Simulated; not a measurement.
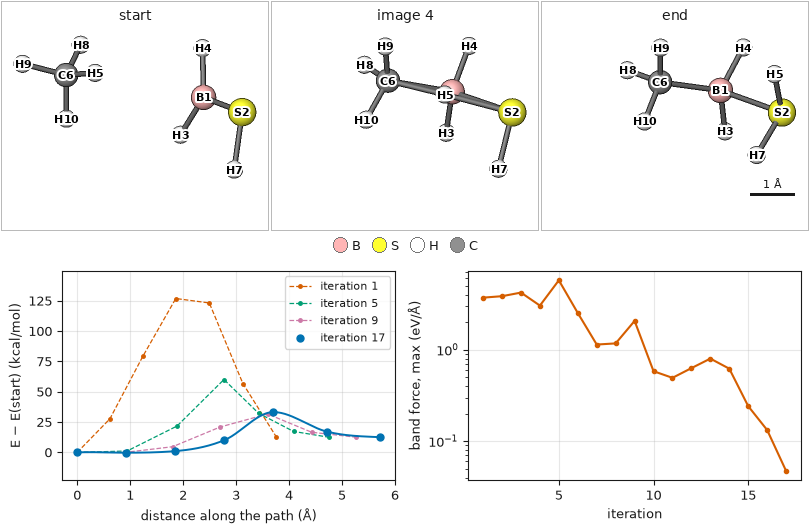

A nudged-elastic-band calculation for CH7BS, made up of BH3S and CH4. Images are numbered from 0 (start) to 6 (end). The plot follows the band through its iterations. The picture is a ball-and-stick view, seen from a free direction.

Computed with RKS PBE0-D4/def2-SVP.

Input file:
```yaml
crystal:
  periodic: [false, false, false]
  atoms:
    - {symbol: B, position_ang: [-0.730868, -0.217556, -1.553283]}
    - {symbol: S, position_ang: [-1.078766, 1.509731, -1.666976]}
    - {symbol: H, position_ang: [0.326413, -0.660836, -1.872980]}
    - {symbol: H, position_ang: [-1.619733, -0.900283, -1.148318]}
    - {symbol: H, position_ang: [0.108364, 0.637798, 1.618252]}
    - {symbol: C, position_ang: [0.599736, -0.332882, 1.676793]}
    - {symbol: H, position_ang: [0.104044, 1.936479, -2.142650]}
    - {symbol: H, position_ang: [-0.108758, -1.115515, 1.404757]}
    - {symbol: H, position_ang: [0.953042, -0.502931, 2.693623]}
    - {symbol: H, position_ang: [1.446524, -0.354105, 0.990881]}
basis:
  gaussian: {orbitals: def2-SVP}
hamiltonian: {xc: pbe0, dispersion: d4}
neb:
  images: 5
  climbing: true
  max_iterations: 40
  initial_path: idpp
  final_atoms:
    - {symbol: B, position_ang: [-0.380285, -0.579509, -0.467899]}
    - {symbol: S, position_ang: [-0.594313, 1.308925, -1.107122]}
    - {symbol: H, position_ang: [0.105345, -1.049632, -1.474869]}
    - {symbol: H, position_ang: [-1.555066, -0.860360, -0.358898]}
    - {symbol: H, position_ang: [-0.942235, 1.969514, 0.014319]}
    - {symbol: C, position_ang: [0.506545, -0.616009, 0.857808]}
    - {symbol: H, position_ang: [0.664276, 1.787396, -1.061038]}
    - {symbol: H, position_ang: [0.610460, -1.655985, 1.186006]}
    - {symbol: H, position_ang: [0.061586, -0.070090, 1.697268]}
    - {symbol: H, position_ang: [1.523685, -0.234350, 0.714524]}
```

Launched with:
```bash
dft run in.yaml --threads 2 --pin off --events-out ev --progress --plain --max-ram 4352MiB
```

Judge this run.

The run is converged, with reservations. The band converged in 17 iterations. The largest component of the band force went from 3.7 to 0.047 eV/Å. The climbing image converged on the top of the path. The largest force component is 0.29 eV/Å at the start and 0.27 eV/Å at the end; unless such forces sit on atoms held in place, that end is no minimum, and the barrier measured from it can be far off. The first iteration put the highest image at 126.9 kcal/mol. The highest point, image 4, lies 33.3 kcal/mol above the start and 20.7 kcal/mol above the end; the end is at +12.6 kcal/mol relative to the start. Image 1 lies below both ends, at −0.2 kcal/mol, so an end isn't at the bottom of its valley.

Limits of the set-up: the start holds two separate molecules, 3.0 Å apart at their closest, whose relative position is a soft coordinate.

The run behind this (10 atoms in its input) took 3.4 min of wall time on 2 threads of Intel Xeon Platinum 8259CL. The host was shared, so the time is rough. The program was a development build.
